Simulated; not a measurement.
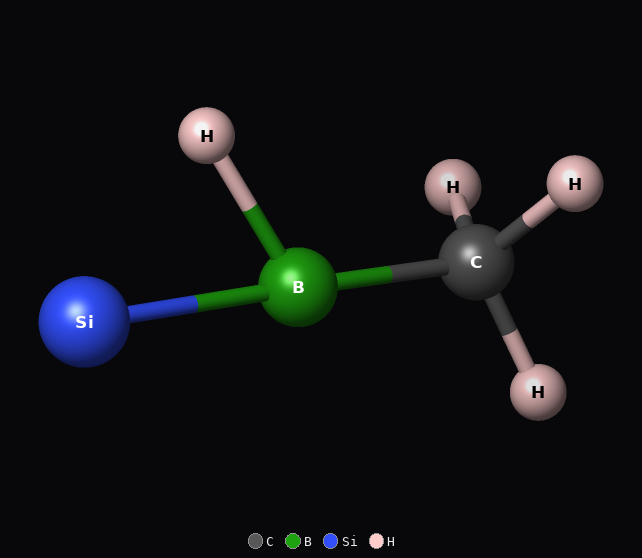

The species is neutral and a spin doublet. Computed geometry: PBE0-D4/def2-TZVP optimisation. No frequency run is at hand to confirm it as a minimum. Properties computed with UKS PBE0-D4/def2-TZVPP.

**Give the ⟨S²⟩ of the determinant at this level.**

0.756.

**What is the HOMO energy (Kohn–Sham orbital)?**

−6.26 eV.

**Give the dispersion correction at this level.**

−9.0 kJ/mol.

Time and hardware: a run of the PBE0-D4/def2-TZVPP calculation behind this (7 atoms in its input) took 4.2 s on 2 threads of Arm Neoverse V2. The host was shared, so the time is rough. The program was a development build.
